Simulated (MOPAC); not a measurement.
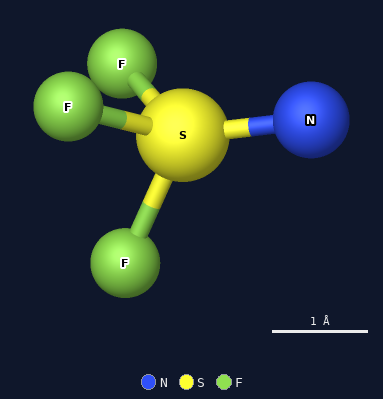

*The input geometry (ball-and-stick view, seen at a tilt).*

Bond lengths as drawn: F–S 1.54 Å and N–S 1.42 Å.

**Frequency calculation, with input and output: NSF3**

- system: NSF3, SMILES N#S(F)(F)F
- method: PM6-ORG, closed shell, dispersion built in (MOPAC 23.2.5)

The geometry was optimised with PM6-ORG.

### What the program printed
```
MOPAC v23.2.5
PM6-ORG CALCULATION RESULTS

 *  PM6-ORG    - The PM6-ORG Hamiltonian to be used
 *  FORCE      - FORCE CALCULATION SPECIFIED
 *  THREADS=1  - MULTI-THREADING NOT USED
 *  AUX        - OUTPUT AUXILIARY INFORMATION
 *  THERMO     - THERMODYNAMIC QUANTITIES TO BE CALCULATED
FORCE THERMO(298,398,100) PM6-ORG AUX(PRECISION=6) T=10M THREADS=1

   ATOM   CHEMICAL          X               Y               Z
  NUMBER   SYMBOL      (ANGSTROMS)     (ANGSTROMS)     (ANGSTROMS)

     1       N         -0.36456000  *   0.00701900  *   1.61207400  *
     2       S         -0.05300500  *   0.01192600  *   0.22900600  *
     3       F          1.01292000  *  -0.90238800  *  -0.41227300  *
     4       F         -1.07770500  *  -0.30500600  *  -0.88132600  *
     5       F          0.47084500  *   1.25195900  *  -0.52689100  *

          CARTESIAN COORDINATES

    NO.       ATOM           X           Y           Z

     1         N         -0.3646      0.0070      1.6121
     2         S         -0.0530      0.0119      0.2290
     3         F          1.0129     -0.9024     -0.4123
     4         F         -1.0777     -0.3050     -0.8813
     5         F          0.4708      1.2520     -0.5269

           Empirical Formula: N S F3  =     5 atoms

      MOLECULAR POINT GROUP   :   C3v

      RHF CALCULATION, NO. OF DOUBLY OCCUPIED LEVELS = 16

          HEAT OF FORMATION =     -68.729476 KCALS/MOLE

          CARTESIAN COORDINATE DERIVATIVES

   NUMBER  ATOM         X            Y            Z

     1       N     -0.012749     0.008413    -0.001397
     2       S      0.011544    -0.011181     0.024547
     3       F     -0.004649    -0.015697     0.005325
     4       F     -0.005115     0.020526    -0.029064
     5       F      0.010970    -0.002062     0.000588

 DIPOLE           X         Y         Z       TOTAL
 POINT-CHG.    -0.793    -0.000     0.000     0.793
 HYBRID         2.009     0.000    -0.000     2.009
 SUM            1.216    -0.000     0.000     1.216

          GRADIENT NORM =   0.05301

          MOLECULAR WEIGHT =  103.06

          ROTATIONAL CONSTANTS IN CM(-1)

          A =    0.17933408   B =    0.15487824   C =    0.15486856

           PRINCIPAL MOMENTS OF INERTIA IN UNITS OF 10**(-40)*GRAM-CM**2

          A =      156.0928   B =      180.7404   C =      180.7517

          ORIENTATION OF MOLECULE IN FORCE CALCULATION

    NO.       ATOM         X         Y         Z

     1          N      -1.6989   -0.0000    0.0000
     2          S      -0.2811   -0.0000    0.0000
     3          F       0.5755    1.2843    0.0000
     4          F       0.5758   -0.6420    1.1122
     5          F       0.5757   -0.6421   -1.1122

    FIRST DERIVATIVES WILL BE USED IN THE CALCULATION OF SECOND DERIVATIVES

          ESTIMATED TIME TO COMPLETE CALCULATION =        0.47 SECONDS

    FOR POINT-GROUP C3v  THERE ARE   6 UNIQUE SYMMETRY FUNCTIONS.

 STEP:   1 TIME =     0.01 SECS, INTEGRAL =      0.01 TIME LEFT:    599.98
 STEP:   2 TIME =     0.01 SECS, INTEGRAL =      0.02 TIME LEFT:    599.97
 STEP:   3 TIME =     0.00 SECS, INTEGRAL =      0.02 TIME LEFT:    599.97
 STEP:   4 TIME =     0.01 SECS, INTEGRAL =      0.02 TIME LEFT:    599.96
 STEP:   5 TIME =     0.01 SECS, INTEGRAL =      0.03 TIME LEFT:    599.95
 STEP:   6 TIME =     0.01 SECS, INTEGRAL =      0.04 TIME LEFT:    599.95
 STEP:   7 TIME =     0.01 SECS, INTEGRAL =      0.05 TIME LEFT:    599.94
 STEP:   8 TIME =     0.01 SECS, INTEGRAL =      0.05 TIME LEFT:    599.93
 STEP:   9 TIME =     0.00 SECS, INTEGRAL =      0.05 TIME LEFT:    599.93
 STEP:  10                       INTEGRAL =      0.05 TIME LEFT:    599.93
 STEP:  11                       INTEGRAL =      0.05 TIME LEFT:    599.93
 STEP:  12                       INTEGRAL =      0.05 TIME LEFT:    599.93
 STEP:  13                       INTEGRAL =      0.05 TIME LEFT:    599.93
 STEP:  14                       INTEGRAL =      0.05 TIME LEFT:    599.93
 STEP:  15                       INTEGRAL =      0.05 TIME LEFT:    599.93

(To convert to Hartree/Bohr^2, multiply by (10^(-21) x N x a0^2)/(4.184 x 627.51) =  0.0642)

           FORCE MATRIX IN MILLIDYNES/ANGSTROM

                  N  1       S  2       F  3       F  4       F  5
 ------------------------------------------------------------------
     N    1  13.148145
     S    2  13.053072  20.197457
     F    3   0.404500   4.265773   4.779262
     F    4   0.404620   4.264565   0.506858   4.779262
     F    5   0.404599   4.264385   0.506249   0.506858   4.779262

          HEAT OF FORMATION =     -68.729476 KCALS/MOLE

          ZERO POINT ENERGY       7.878 KCAL/MOL

           NORMAL COORDINATE ANALYSIS (Total motion = 1 Angstrom)

   Root No.       1         2         3         4         5         6         7         8

                 1 E       1 E       2 E       2 E       1 A1      2 A1      3 E       3 E

                 259.2     259.2     362.7     362.7     378.1     770.2     784.0     784.0

           1    0.0000   -0.0000   -0.0000    0.0000    0.1570    0.2138   -0.0000    0.0000
           2   -0.0391   -0.2003   -0.0946    0.3120   -0.0000    0.0000   -0.0011   -0.0007
           3   -0.2003    0.0391    0.3120    0.0946    0.0000   -0.0000    0.0008   -0.0010
           4    0.0000   -0.0000    0.0000   -0.0000    0.1539    0.1276    0.0000    0.0000
           5   -0.0038   -0.0194    0.0549   -0.1812   -0.0000   -0.0000    0.2488    0.1460
           6   -0.0194    0.0038   -0.1812   -0.0549    0.0000    0.0000   -0.1589    0.2286
           7    0.0369    0.1889    0.0411   -0.1356   -0.1251   -0.1243   -0.1858   -0.1090
           8   -0.0288   -0.1475    0.0284   -0.0935    0.1927   -0.1809   -0.2776   -0.1628
           9    0.2678   -0.0523    0.1441    0.0437   -0.0000    0.0000    0.0012   -0.0016
          10    0.1452   -0.1264   -0.1380    0.0322   -0.1251   -0.1244    0.1956   -0.0934
          11    0.2118    0.1289    0.0772    0.1159   -0.0963    0.0904   -0.1469    0.0682
          12   -0.0086    0.1883   -0.0654    0.0925    0.1668   -0.1567    0.2526   -0.1217
          13   -0.1821   -0.0625    0.0969    0.1034   -0.1251   -0.1243   -0.0098    0.2023
          14   -0.1478    0.1990   -0.1286    0.0534   -0.0963    0.0905    0.0054   -0.1513
          15   -0.0787   -0.1713   -0.0029   -0.1133   -0.1669    0.1567    0.0137   -0.2617

   Root No.       9

                 3 A1

                1550.7

           1    0.5788
           2   -0.0001
           3    0.0000
           4   -0.2967
           5    0.0000
           6   -0.0000
           7    0.0247
           8    0.0334
           9    0.0000
          10    0.0246
          11   -0.0167
          12    0.0289
          13    0.0247
          14   -0.0167
          15   -0.0289

           MASS-WEIGHTED COORDINATE ANALYSIS (NORMAL COORDINATES)

   Root No.       1         2         3         4         5         6         7         8

                 1 E       1 E       2 E       2 E       1 A1      2 A1      3 E       3 E

                 259.2     259.2     362.7     362.7     378.1     770.2     784.0     784.0

           1    0.0000   -0.0000   -0.0000    0.0001    0.2897    0.4047   -0.0000    0.0000
           2   -0.0710   -0.3564   -0.1742    0.5747   -0.0000    0.0000   -0.0015   -0.0010
           3   -0.3565    0.0710    0.5747    0.1742    0.0000   -0.0000    0.0011   -0.0016
           4    0.0000   -0.0000    0.0000   -0.0001    0.4296    0.3655    0.0001    0.0000
           5   -0.0104   -0.0523    0.1530   -0.5049   -0.0001   -0.0000    0.5229    0.3332
           6   -0.0524    0.0104   -0.5050   -0.1530    0.0000    0.0000   -0.3331    0.5229
           7    0.0780    0.3916    0.0882   -0.2909   -0.2689   -0.2741   -0.3006   -0.1915
           8   -0.0608   -0.3057    0.0609   -0.2006    0.4142   -0.3988   -0.4490   -0.2859
           9    0.5550   -0.1104    0.3090    0.0937   -0.0000    0.0000    0.0019   -0.0029
          10    0.3001   -0.2633   -0.2960    0.0691   -0.2690   -0.2742    0.3160   -0.1646
          11    0.4403    0.2658    0.1656    0.2486   -0.2070    0.1994   -0.2374    0.1202
          12   -0.0163    0.3906   -0.1403    0.1984    0.3586   -0.3454    0.4082   -0.2146
          13   -0.3781   -0.1282    0.2078    0.2218   -0.2690   -0.2741   -0.0156    0.3560
          14   -0.3050    0.4139   -0.2758    0.1146   -0.2070    0.1994    0.0085   -0.2662
          15   -0.1646   -0.3547   -0.0062   -0.2430   -0.3587    0.3454    0.0218   -0.4605

   Root No.       9

                 3 A1

                1550.7

           1    0.7851
           2   -0.0001
           3    0.0000
           4   -0.6089
           5    0.0001
           6   -0.0000
           7    0.0390
           8    0.0528
           9    0.0000
          10    0.0389
          11   -0.0264
          12    0.0457
          13    0.0389
          14   -0.0264
          15   -0.0457

          DESCRIPTION OF VIBRATIONS

 VIBRATION          2    1E          ATOM PAIR     ENERGY CONTRIBUTION    RADIAL
 FREQUENCY           259.16         S 2 -- F 5         +29.2% ( 44.9%)      0.0%
 TRANSITION DIPOLE   0.0556         S 2 -- F 4         +28.7% ( 44.4%)      0.0%
 TRAVEL (Ang.)       0.2278         S 2 -- F 3         +27.8% ( 43.7%)      0.0%
 REDUCED MASS        5.0128         N 1 -- S 2         +14.3% ( 31.4%)      0.0%
 EFFECTIVE MASS     18.4023
 FORCE CONSTANT      0.1984

 VIBRATION          4    2E          ATOM PAIR     ENERGY CONTRIBUTION    RADIAL
 FREQUENCY           362.74         N 1 -- S 2         +37.5% ( 96.5%)      0.0%
 TRANSITION DIPOLE   2.4313         S 2 -- F 4         +26.5% ( 81.0%)      0.1%
 TRAVEL (Ang.)       0.1902         S 2 -- F 5         +20.4% ( 71.2%)      1.1%
 REDUCED MASS        5.1390         S 2 -- F 3         +15.6% ( 62.3%)      3.5%
 EFFECTIVE MASS     21.1045
 FORCE CONSTANT      0.3984

 VIBRATION          5    1A1         ATOM PAIR     ENERGY CONTRIBUTION    RADIAL
 FREQUENCY           378.05         S 2 -- F 4         +30.3% (116.1%)      0.3%
 TRANSITION DIPOLE   2.2632         S 2 -- F 5         +30.3% (116.1%)      0.3%
 TRAVEL (Ang.)       0.1974         S 2 -- F 3         +30.3% (116.1%)      0.3%
 REDUCED MASS        4.5795         N 1 -- S 2          +9.1% ( 63.6%)    100.0%
 EFFECTIVE MASS     24.6471
 FORCE CONSTANT      0.3856

 VIBRATION          6    2A1         ATOM PAIR     ENERGY CONTRIBUTION    RADIAL
 FREQUENCY           770.25         S 2 -- F 4         +30.4% ( 71.0%)     83.0%
 TRANSITION DIPOLE   2.8064         S 2 -- F 5         +30.4% ( 71.0%)     83.0%
 TRAVEL (Ang.)       0.1466         S 2 -- F 3         +30.4% ( 71.0%)     83.0%
 REDUCED MASS        4.0742         N 1 -- S 2          +8.7% ( 37.9%)    100.0%
 EFFECTIVE MASS     20.6033
 FORCE CONSTANT      1.4241

 VIBRATION          8    3E          ATOM PAIR     ENERGY CONTRIBUTION    RADIAL
 FREQUENCY           784.03         S 2 -- F 5         +48.0% ( 85.8%)     91.9%
 TRANSITION DIPOLE   4.1858         S 2 -- F 3         +21.8% ( 57.8%)     55.4%
 TRAVEL (Ang.)       0.1016         S 2 -- F 4         +19.0% ( 54.0%)     46.3%
 REDUCED MASS        8.3369         N 1 -- S 2         +11.1% ( 41.3%)      0.0%
 EFFECTIVE MASS     23.6561
 FORCE CONSTANT      3.0194

 VIBRATION          9    3A1         ATOM PAIR     ENERGY CONTRIBUTION    RADIAL
 FREQUENCY          1550.66         N 1 -- S 2         +66.9% ( 98.8%)    100.0%
 TRANSITION DIPOLE   4.0653         S 2 -- F 3         +11.0% ( 40.1%)     38.5%
 TRAVEL (Ang.)       0.0669         S 2 -- F 5         +11.0% ( 40.1%)     38.5%
 REDUCED MASS        9.7285         S 2 -- F 4         +11.0% ( 40.1%)     38.5%
 EFFECTIVE MASS     19.9829
 FORCE CONSTANT     13.7826

      SYMMETRY NUMBER FOR POINT-GROUP C3v =  3

          SYSTEM IS A GROUND STATE

          MOLECULE IS NOT LINEAR

          THERE ARE  9 GENUINE VIBRATIONS IN THIS SYSTEM
          THIS THERMODYNAMICS CALCULATION IS LIMITED TO
          MOLECULES WHICH HAVE NO INTERNAL ROTATIONS

                    CALCULATED THERMODYNAMIC PROPERTIES
                                          *
   TEMP. (K)   PARTITION FUNCTION   H.O.F.    ENTHALPY  HEAT CAPACITY ENTROPY
                                   KCAL/MOL   CAL/MOLE    CAL/K/MOL  CAL/K/MOL

 298.00  VIB.     0.3677D+01                  1398.6578    10.2242     7.2812
         ROT.     0.2685D+05                   888.2803     2.9808    23.2465
         INT.     0.9874D+05                  2286.9381    13.2050    30.5277
         TRA.     0.1012D+28                  1480.4672     4.9680    39.8057
         TOT.                      -68.729    3767.4053    18.1730    70.3333

 298.00  VIB.     0.3677D+01                  1398.6578    10.2242     7.2812
         ROT.     0.2685D+05                   888.2803     2.9808    23.2465
         INT.     0.9874D+05                  2286.9381    13.2050    30.5277
         TRA.     0.1012D+28                  1480.4672     4.9680    39.8057
         TOT.                      -68.729    3767.4053    18.1730    70.3333

 398.00  VIB.     0.8211D+01                  2531.1095    12.2814    10.5437
         ROT.     0.4145D+05                  1186.3609     2.9808    24.1090
         INT.     0.3403D+06                  3717.4704    15.2622    34.6527
         TRA.     0.1561D+28                  1977.2682     4.9680    41.2432
         TOT.                      -66.802    5694.7387    20.2303    75.8959

   *: NOTE: HEATS OF FORMATION ARE RELATIVE TO THE
            ELEMENTS IN THEIR STANDARD STATE AT 298K
              (=  Standard Enthalpy of Formation).

            Hvib:  Zero-point energy is not included.
                   frequencies of less than zero cm-1 are not included.
            Hrot = (3/2)RT
            Htra = (3/2)RT + pV = (5/2)RT

            Heat capacity is Cp, not Cv

           FORCE CONSTANT IN CARTESIAN COORDINATES (Millidynes/A)

    ATOM   CHEMICAL       X               Y               Z
   NUMBER   SYMBOL  FORCE CONSTANT  FORCE CONSTANT  FORCE CONSTANT

      1       N       13.131788        0.465373        0.465373
      2       S       18.834169        5.158662        5.158662
      3       F        1.785774        3.493054        0.394174
      4       F        1.784884        1.168677        2.719441
      5       F        1.785200        1.169844        2.717958

 *                    *
 * JOB ENDED NORMALLY *
 *                    *

 TOTAL JOB TIME:             0.09 SECONDS

 == MOPAC DONE ==
```

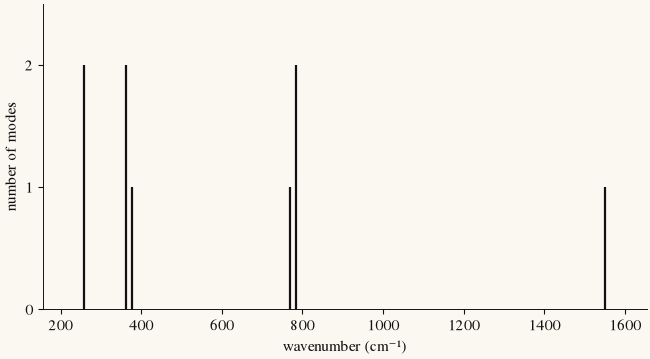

*Harmonic vibrational wavenumbers from the force constants; neighbouring modes closer than 6 cm⁻¹ are counted in one stick.*

9 modes from 259 to 1551 cm⁻¹, none imaginary.

The run was set up as follows.

### Input file (run.mop)
```
FORCE THERMO(298,398,100) PM6-ORG AUX(PRECISION=6) T=10M THREADS=1


N     -0.364560 1     0.007019 1     1.612074 1
S     -0.053005 1     0.011926 1     0.229006 1
F      1.012920 1    -0.902388 1    -0.412273 1
F     -1.077705 1    -0.305006 1    -0.881326 1
F      0.470845 1     1.251959 1    -0.526891 1
```

Run as:
```bash
mopac run.mop
```

### Results in brief

- outcome: converged
- heat of formation: −68.73 kcal/mol
- basis functions: 25
- zero-point energy: 0.012555 hartree
- wavenumbers, lowest and highest: 259 and 1551 cm⁻¹
- hardware: 1 thread of Arm Neoverse N1, 98 GiB of memory available, shared host
- peak memory: 0.088 GiB

### Remarks

MOPAC's energies along a path are heats of formation.
